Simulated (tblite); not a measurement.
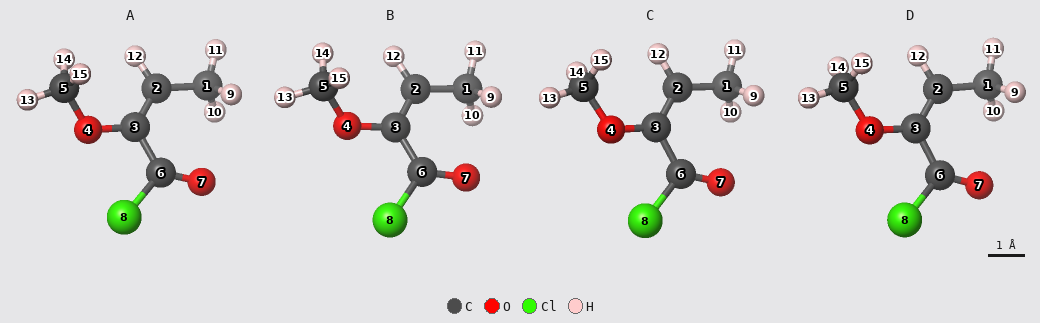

4 geometries from one relaxation of C5H7ClO2, in shuffled order. A ball-and-stick model, seen at a tilt.

Method: tblite 0.8.0, GFN2-xTB geometry optimisation, gas phase. 

Q: Put them in the order of the run, from the start to the converged end.

A: B, A, D, C. They are steps 0, 23, 33, 76, at +0.555 eV, +0.083 eV, +0.035 eV relative to the last. The largest move after the best rigid fit is that of H14, 0.74 Å. By element the largest moves are H 0.74 Å, O 0.45 Å, C 0.26 Å, Cl 0.20 Å. Near-neighbour distances that change, for instance: C6–O7 1.254 → 1.192 Å, C1–H10 1.122 → 1.089 Å, C2–H12 1.106 → 1.080 Å, C2–C3 1.323 → 1.347 Å. Among the angles between lasting bonds that change: C2–C3–O4 118.4° → 126.0°, C3–O4–C5 124.8° → 118.6°, O4–C3–C6 118.9° → 113.1°. Groups turn about C3–O4 by about 40°. After 76 geometry steps the energy has fallen by 0.555 eV.
